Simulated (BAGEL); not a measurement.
# P2H4 (diphosphine): PBE0/aug-cc-pVDZ (density fitting with qzvpp-jkfit)

What is the energy change on altering one bond length of P2H4 (diphosphine) at PBE0/aug-cc-pVDZ (density fitting with qzvpp-jkfit)? 

The results are computed with BAGEL 1.2.2.

12 further runs of the same task are left out: 12 set aside as unsound or not needed.

### 1 The molecule

P2H4 has 6 atoms, charge 0, and is taken as a singlet. As SMILES, `PP`. The coordinates come from a PBE0-D4/def2-TZVP relaxation. This is one conformer, not always the lowest.

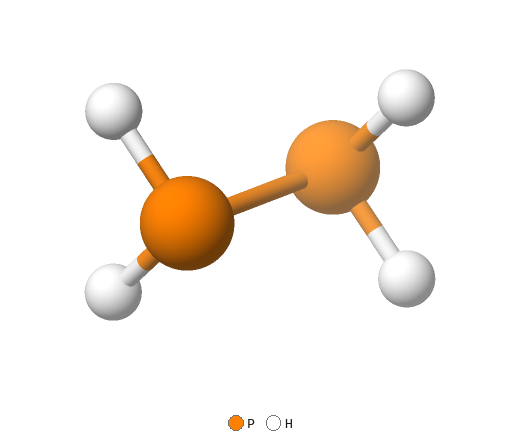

Viewed from a chosen angle; phosphorus orange, hydrogen white.

### 2 The energy at PBE0/aug-cc-pVDZ (density fitting with qzvpp-jkfit)

job.json reads:

```json
{ "bagel": [

{
  "title": "molecule",
  "basis": "aug-cc-pvdz.json",
  "df_basis": "qzvpp-jkfit",
  "angstrom": "true",
  "geometry": [
    { "atom": "P", "xyz": [       0.365100,      -1.048800,      -0.082300 ] },
    { "atom": "P", "xyz": [      -0.365200,       1.049100,       0.078100 ] },
    { "atom": "H", "xyz": [      -0.497000,      -1.521600,       0.945000 ] },
    { "atom": "H", "xyz": [      -0.572100,      -1.392900,      -1.094900 ] },
    { "atom": "H", "xyz": [       0.502800,       1.524600,      -0.942900 ] },
    { "atom": "H", "xyz": [       0.566400,       1.389600,       1.097000 ] }
  ]
},

{ "title": "ks", "xc_func": "pbe0", "charge": 0 },

{ "title": "print", "file": "orbitals.molden", "orbitals": "true" }

]}
```

The basis set aug-cc-pVDZ is read from a file made from the Basis Set Exchange's data (not shown).

On the command line:

```sh
$ BAGEL_NUM_THREADS=1 BAGEL job.json > job.out
```

Standard output:

```text
* using 1 threads per process

  ===============================================================
  ===============================================================

  *** Geometry ***

  { "atom" : "P", "xyz" : [      0.689939,     -1.981945,     -0.155524 ] },
  { "atom" : "P", "xyz" : [     -0.690128,      1.982512,      0.147588 ] },
  { "atom" : "H", "xyz" : [     -0.939194,     -2.875407,      1.785791 ] },
  { "atom" : "H", "xyz" : [     -1.081112,     -2.632200,     -2.069061 ] },
  { "atom" : "H", "xyz" : [      0.950154,      2.881076,     -1.781823 ] },
  { "atom" : "H", "xyz" : [      1.070341,      2.625963,      2.073030 ] },

  Number of auxiliary basis functions:      328

  Since a DF basis is specified, we compute 2- and 3-index integrals:
    o Being stored without compression. Storage requirement is 0.021 GB

  Number of basis functions:       90
  Number of electrons      :       34

    * METHOD: MOLECULE                             0.16

  *** Kohn-Sham DFT ***

    * Removing 8741 points whose weight is below 1.00e-10
    * Grid points: 80695

  === Nuclear Repulsion ===
    88.6190539331

       - DIIS with orbital gradients will be used.

  === KS iteration (pbe0 / aug-cc-pvdz.json) ===
      0       -672.56229048          0.06137398           0.32
      1       -675.61670594          0.11756154           0.31
      2       -680.24163588          0.07273751           0.37
      3       -684.56863806          0.02940222           0.37
      4       -684.82833037          0.00414139           0.37
      5       -684.83638304          0.00128622           0.31
      6       -684.83712288          0.00013155           0.32
      7       -684.83713050          0.00003047           0.33
      8       -684.83713093          0.00001323           0.36
      9       -684.83713100          0.00000473           0.32
     10       -684.83713101          0.00000103           0.32
     11       -684.83713101          0.00000020           0.32
     12       -684.83713101          0.00000007           0.32
     13       -684.83713101          0.00000001           0.32
     14       -684.83713101          0.00000001           0.31
    * SCF iteration converged.

    * Permanent dipole moment:
           (   -0.000073,     0.000064,    -0.001385) a.u.

    * METHOD: KS                                   5.63

    * METHOD: PRINT                                0.02

  ===============================================================
```

It took 6.3 s on 1 thread of Intel Xeon Platinum 8259CL at 2.50GHz (Skylake/Cascade Lake), shared host; peak memory 0.34 GiB.

### 3 The distorted shape at the same level

dft.json reads:

```json
{ "bagel": [

{
  "title": "molecule",
  "basis": "aug-cc-pvdz.json",
  "df_basis": "qzvpp-jkfit",
  "angstrom": "true",
  "geometry": [
    { "atom": "P", "xyz": [       0.505674,      -0.997187,       0.069583 ] },
    { "atom": "P", "xyz": [      -0.224626,       1.100713,       0.229983 ] },
    { "atom": "H", "xyz": [      -0.356426,      -1.469987,       1.096883 ] },
    { "atom": "H", "xyz": [      -0.572100,      -1.392900,      -1.094900 ] },
    { "atom": "H", "xyz": [       0.643374,       1.576213,      -0.791017 ] },
    { "atom": "H", "xyz": [       0.706974,       1.441213,       1.248883 ] }
  ]
},

{ "title": "ks", "xc_func": "pbe0" },

{ "title": "print", "file": "orbitals.molden", "orbitals": "true" }

]}
```

The basis set aug-cc-pVDZ is read from a file made from the Basis Set Exchange's data (not shown).

On the command line:

```sh
$ BAGEL_NUM_THREADS=1 BAGEL dft.json > dft.out
```

Standard output:

```text
* using 1 threads per process

  ===============================================================
  ===============================================================

  *** Geometry ***

  { "atom" : "P", "xyz" : [      0.955585,     -1.884410,      0.131493 ] },
  { "atom" : "P", "xyz" : [     -0.424482,      2.080046,      0.434605 ] },
  { "atom" : "H", "xyz" : [     -0.673548,     -2.777873,      2.072808 ] },
  { "atom" : "H", "xyz" : [     -1.081112,     -2.632200,     -2.069061 ] },
  { "atom" : "H", "xyz" : [      1.215801,      2.978611,     -1.494805 ] },
  { "atom" : "H", "xyz" : [      1.335987,      2.723498,      2.360047 ] },

  Number of auxiliary basis functions:      328

  Since a DF basis is specified, we compute 2- and 3-index integrals:
    o Being stored without compression. Storage requirement is 0.021 GB

  Number of basis functions:       90
  Number of electrons      :       34

    * METHOD: MOLECULE                             0.16

  *** Kohn-Sham DFT ***

    * Removing 8557 points whose weight is below 1.00e-10
    * Grid points: 80879

  === Nuclear Repulsion ===
    87.7288254208

       - DIIS with orbital gradients will be used.

  === KS iteration (pbe0 / aug-cc-pvdz.json) ===
      0       -672.60185920          0.06116763           0.39
      1       -675.17199854          0.12076721           0.39
      2       -679.12616927          0.08222930           0.32
      3       -684.27840718          0.03758558           0.31
      4       -684.76637481          0.01091974           0.32
      5       -684.80197414          0.00704553           0.38
      6       -684.82577337          0.00078757           0.33
      7       -684.82606902          0.00016113           0.32
      8       -684.82607942          0.00007158           0.42
      9       -684.82608103          0.00001136           0.50
     10       -684.82608108          0.00000353           0.34
     11       -684.82608108          0.00000082           0.31
     12       -684.82608109          0.00000022           0.31
     13       -684.82608109          0.00000005           0.32
     14       -684.82608109          0.00000003           0.32
     15       -684.82608109          0.00000001           0.32
     16       -684.82608109          0.00000000           0.31
    * SCF iteration converged.

    * Permanent dipole moment:
           (   -0.048950,    -0.034971,    -0.068679) a.u.

    * METHOD: KS                                   6.63

    * METHOD: PRINT                                0.02

  ===============================================================
```

Run time: 7.2 s. Hardware: 1 thread of Intel Xeon Platinum 8259CL at 2.50GHz (Skylake/Cascade Lake), shared host; peak memory 0.34 GiB.

### 4 What came out

Level: PBE0/aug-cc-pVDZ (density fitting with qzvpp-jkfit).

| quantity | value |
| --- | --- |
| first shape: total energy | -684.83713 Eh |
| first shape: dipole moment | 0.00 D |
| first shape: HOMO energy | -6.90 eV |
| first shape: LUMO energy | -0.43 eV |
| first shape: HOMO–LUMO gap | 6.47 eV |
| distorted shape: total energy | -684.82608 Eh |
| distorted shape: dipole moment | 0.23 D |
| distorted shape: HOMO energy | -6.94 eV |
| distorted shape: LUMO energy | -0.61 eV |
| distorted shape: HOMO–LUMO gap | 6.32 eV |
| energy change with the P1–H4 bond stretched from 1.422 to 1.635 Å | 0.301 eV |

**Reading.** With the P1–H4 bond stretched from 1.422 to 1.635 Å the energy rises by 0.30 eV (29.0 kJ/mol). The first shape isn't relaxed at this level, so the change isn't measured from a minimum.
